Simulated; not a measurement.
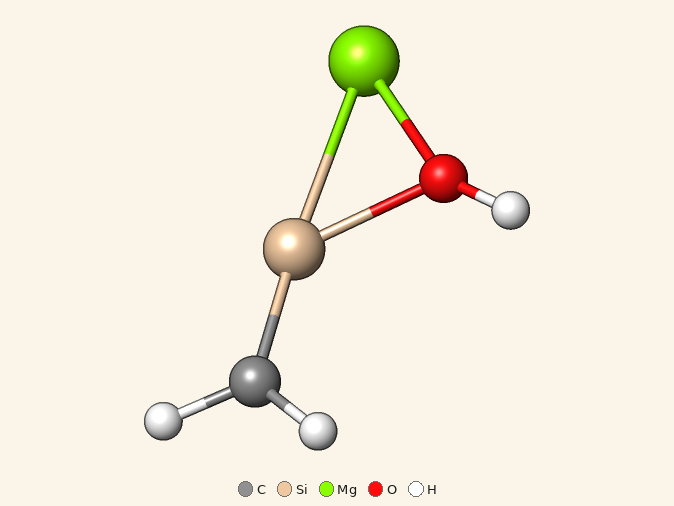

The species has charge +1 and is a spin singlet. Computed geometry: PBE0-D4/def2-TZVP optimisation. No frequency run is at hand to confirm it as a minimum. Properties computed with RKS PBE0-D4/def2-TZVPP.

Computed properties:

The species is CH3MgOSi(+).
- HOMO energy (Kohn–Sham orbital): −10.34 eV
- LUMO energy (Kohn–Sham orbital): −8.17 eV
- HOMO–LUMO gap: 2.17 eV
- dispersion correction: −10.6 kJ/mol

Time and hardware: the PBE0-D4/def2-TZVPP run behind this (7 atoms in its input) took 3 s of wall time on 2 threads of Arm Neoverse V1. The host was shared, so the time is rough. The program was a development build.
